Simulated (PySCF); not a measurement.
**NMR shielding calculation, with input and output: BH2F**

- system: BH2F
- method: GIAO PBE0/pcSseg-1 NMR shielding, non-relativistic, gas phase (PySCF 2.14.0)

The geometry comes from this level: PBE0-D3(BJ)/def2-SVP. Figures and captions count atoms from 1; the log counts them from 0 in places.

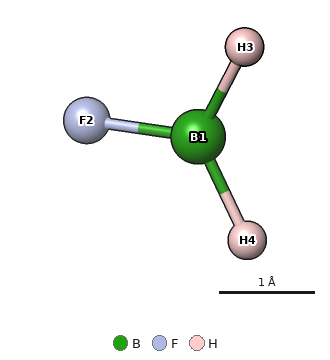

Fig. 1: The input geometry (ball-and-stick view, seen at a tilt; atoms are numbered from 1 in the order of the input). Bond lengths as drawn: B–F 1.32 Å and B–H 1.21 Å.

**Input**
```
{"job": {"kind": "nmr", "xc": "PBE0", "basis": "pcSseg-1"}, "charge": 0, "multiplicity": 1}
B     -0.040213     0.010257    -0.219499
F      1.225993    -0.217045    -0.497632
H     -0.536571     1.027682    -0.644841
H     -0.628739    -0.811344     0.444632
```

The first line tells a small driver script what to run in PySCF; the rest is the geometry in Å.

Machine: 1 CPU thread, shared host.

Launch command:
```bash
OMP_NUM_THREADS=1 python <driver script> task.json out
```

**Output**
```
coarse grid: 3416 points
cycle   1  E = -125.7347562203  dE = -2.089e-02  |g| = 4.037e-01  |ddm| = 1.455e+00
cycle   2  E = -125.6976932637  dE =  3.706e-02  |g| = 6.519e-01  |ddm| = 6.269e-01
cycle   3  E = -125.7606603748  dE = -6.297e-02  |g| = 1.286e-02  |ddm| = 4.022e-01
cycle   4  E = -125.7606966812  dE = -3.631e-05  |g| = 3.008e-03  |ddm| = 1.131e-02
cycle   5  E = -125.7606983053  dE = -1.624e-06  |g| = 2.943e-04  |ddm| = 3.163e-03
final grid: 33560 points
cycle   6  E = -125.7763760923  dE = -2.331e-05  |g| = 2.402e-03  |ddm| = 9.100e-03
cycle   7  E = -125.7763763784  dE = -2.860e-07  |g| = 2.279e-03  |ddm| = 3.586e-03
cycle   8  E = -125.7763771212  dE = -7.429e-07  |g| = 5.684e-04  |ddm| = 1.793e-03
cycle   9  E = -125.7763771754  dE = -5.414e-08  |g| = 4.810e-05  |ddm| = 3.127e-04
cycle  10  E = -125.7763771759  dE = -5.201e-10  |g| = 5.463e-06  |ddm| = 4.605e-05
```

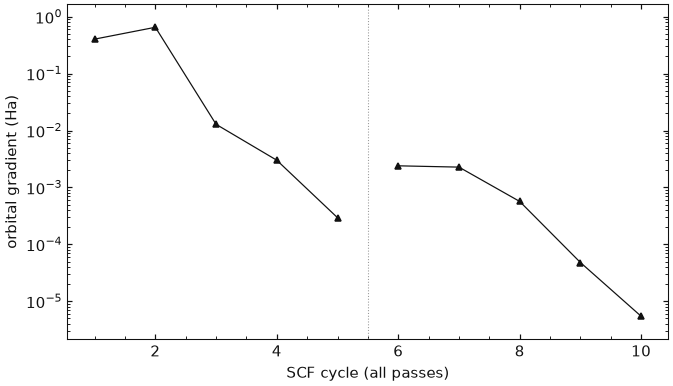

Fig. 2: Convergence of the self-consistent field: orbital gradient against the SCF cycle. The dotted line marks the change from a coarse to the final integration grid. The first 5 cycles use a coarse grid, the final grid takes over at cycle 6, and the field converges after 10 cycles in all.

```
converged SCF energy = -125.7763771759

GIAO shielding tensors (ppm)
atom      isotropic    diamagn.    paramagn.     s11        s22        s33       span
  0 B       45.191     191.975    -146.784    -12.092     55.680     91.984    104.076
  1 F      150.578     468.007    -317.429    -67.564     -8.705    528.004    595.568
  2 H       25.795      28.590      -2.795     25.460     25.650     26.275      0.815
  3 H       25.793      28.700      -2.908     25.447     25.653     26.278      0.830
```

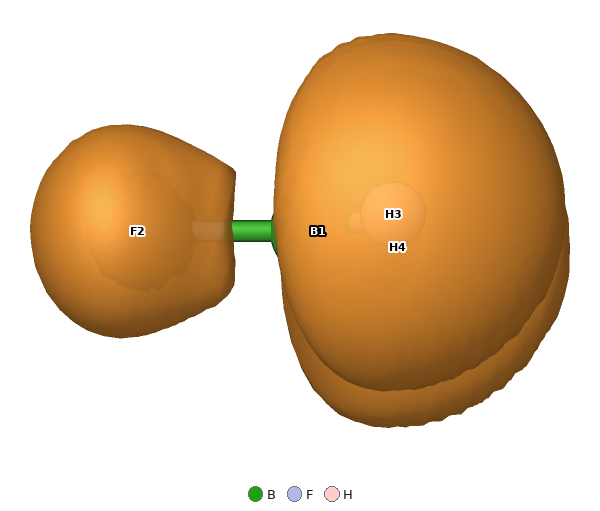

Fig. 3: Isosurface of the electron localisation function at 0.75 (orange), seen from the side. Only the valence region is drawn (cores and ρ < 0.01 e/Å³ removed).

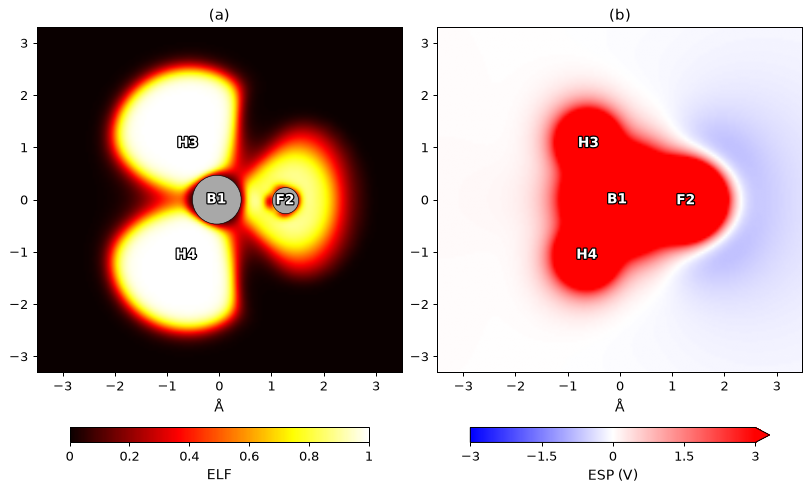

Fig. 4: (a) electron localisation function; (b) molecular electrostatic potential on the molecular plane. Grey discs, where drawn, cover atomic cores. The section cuts through B, F and H sites. B–F (1.32 Å): the ELF peaks at about 0.90 between the atoms (a polar covalent bond). B–H (1.21 Å): the ELF climbs to about 1 towards the hydrogen; a covalent bond by its length.

**Results in brief**

- outcome: converged
- total energy: −125.776377 hartree
- HOMO: −9.31 eV
- LUMO: −1.11 eV
- dipole moment: 0.71 D
- isotropic shielding, B: 45.2 ppm
- isotropic shielding, F: 150.6 ppm
- isotropic shielding, H: 25.8 ppm
- wall time: 3.2 s
- peak memory: 0.26 GiB

Hardware: one thread of Arm Neoverse N1. The machine was shared with other jobs.
